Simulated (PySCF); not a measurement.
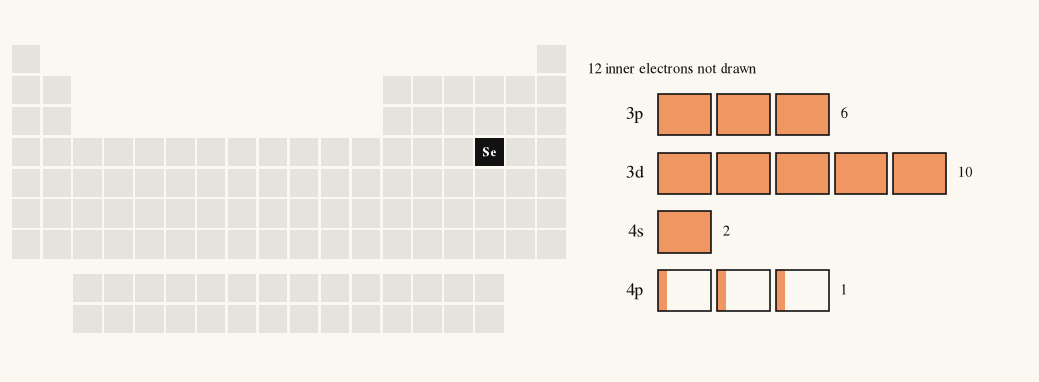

Fig. 1: Left, the place of selenium in the periodic table; right, the outer shells of the nominal configuration: a box for each of the 2l + 1 orbitals, shaded by the share of the shell that is filled, with the electron count at the right.

**Se³⁺: atomic calculation**

Se³⁺, configuration 1s2 2s2 2p6 3s2 3p6 3d10 4s2 4p1, multiplicity 2. Computed at this level: unrestricted CCSD(T), def2-SVP, spin-free X2C-1e, Gaussian nucleus (PySCF).

### The program's output (extracts)
```
CC2 = 0
CCSD nocc = (np.int64(2), np.int64(1)), nmo = (18, 18)
frozen orbitals [[0, 1, 2, 3, 4, 5, 6, 7, 8, 9, 10, 11, 12, 13], [0, 1, 2, 3, 4, 5, 6, 7, 8, 9, 10, 11, 12, 13]]
max_cycle = 100
direct = 0
conv_tol = 1e-08
conv_tol_normt = 1e-06
diis_space = 8
diis_start_cycle = 0
Init t2, MP2 energy = -0.0362520154967863
Init E_corr(UCCSD) = -0.0362520155177169
cycle = 1  E_corr(UCCSD) = -0.0468568322571251  dE = -0.0106048167  norm(t1,t2) = 0.0435772
cycle = 2  E_corr(UCCSD) = -0.0502868235640317  dE = -0.00342999131  norm(t1,t2) = 0.0164196
cycle = 3  E_corr(UCCSD) = -0.052288548124846  dE = -0.00200172456  norm(t1,t2) = 0.0066541
cycle = 4  E_corr(UCCSD) = -0.05227252364406  dE = 1.60244808e-05  norm(t1,t2) = 0.000627059
cycle = 5  E_corr(UCCSD) = -0.0522798188866385  dE = -7.29524258e-06  norm(t1,t2) = 5.19979e-05
cycle = 6  E_corr(UCCSD) = -0.0522778994932569  dE = 1.91939338e-06  norm(t1,t2) = 7.78221e-06
cycle = 7  E_corr(UCCSD) = -0.0522786611710028  dE = -7.61677746e-07  norm(t1,t2) = 2.01121e-06
cycle = 8  E_corr(UCCSD) = -0.0522785030209351  dE = 1.58150068e-07  norm(t1,t2) = 4.41863e-07
cycle = 9  E_corr(UCCSD) = -0.0522785087937696  dE = -5.77283451e-09  norm(t1,t2) = 5.70679e-08
UCCSD converged
E(UCCSD) = -2419.287795148919  E_corr = -0.05227850879376959
UCCSD(T) correction = -0.000426865353593725
```

### Input file
```python
from pyscf import gto, scf, dft, mp, cc
import basis_set_exchange as bse
mol = gto.M(atom="Se 0 0 0", charge=3, spin=1, symmetry="D2h",
            basis=gto.basis.parse(bse.get_basis("def2-SVP", elements=["Se"], fmt="nwchem", header=False)),
            nucmod="G")
mf = scf.UHF(mol).sfx2c1e()
mf.irrep_nelec = {'Ag': (6, 6), 'B1g': (1, 1), 'B2g': (1, 1), 'B3g': (1, 1), 'B1u': (2, 2), 'B2u': (3, 2), 'B3u': (2, 2)}
mf.kernel()
mycc = cc.CCSD(mf, frozen=14).run()
mycc.ccsd_t()
```

The script is an equivalent of what the driver set up; the driver started from orbitals of its own, so the log can be shorter than this script's would be, and it computed the properties (radii, ⟨L²⟩, response) afterwards. It held the occupations shell by shell, which the script's counts by irreducible representation don't always enforce.

The run was one of a batch that the task file lists, launched with:
```bash
OMP_NUM_THREADS=1 python <driver script> TASK.json OUT
```

### Outcome

| quantity | value |
| --- | --- |
| outcome | converged |
| total energy | −2419.2882 hartree |
| CCSD correlation | −0.052279 hartree |
| (T) correction | −0.000427 hartree |
| CCSD energy | −2419.2878 hartree |
| T1 diagnostic | 0.007 |
| hardware | 1 thread of AMD EPYC, 163 GiB of memory available, shared host |

### What is odd here

The input is odd on purpose: basis contracted for another Hamiltonian. The program ran to the end. Its numbers are those of this setting; this run alone doesn't show how far the oddity moves them.
